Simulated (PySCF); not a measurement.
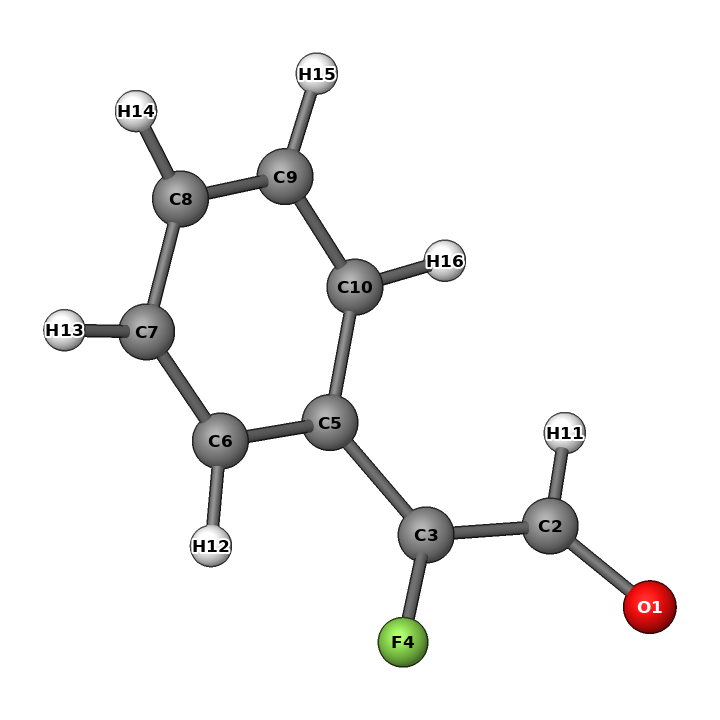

The questions are on isotropic NMR shieldings of the H atoms. The species has charge −1 and is a spin singlet. Geometry: a frame of a GFN2-xTB molecular-dynamics simulation, not a minimum. Level of theory: GIAO PBE0/pcSseg-1 NMR shielding, non-relativistic, gas phase (PySCF 2.14.0).

Give the isotropic NMR shieldings of the H atoms atom by atom.

```tsv
atom	σ (ppm)
H11	22.74
H12	24.60
H13	24.87
H14	26.41
H15	24.86
H16	24.26
```

Time and hardware: the PBE0/pcSseg-1 NMR shielding run behind this (16 atoms in its input) took 98 s (wall time) on one thread (processor not recorded).
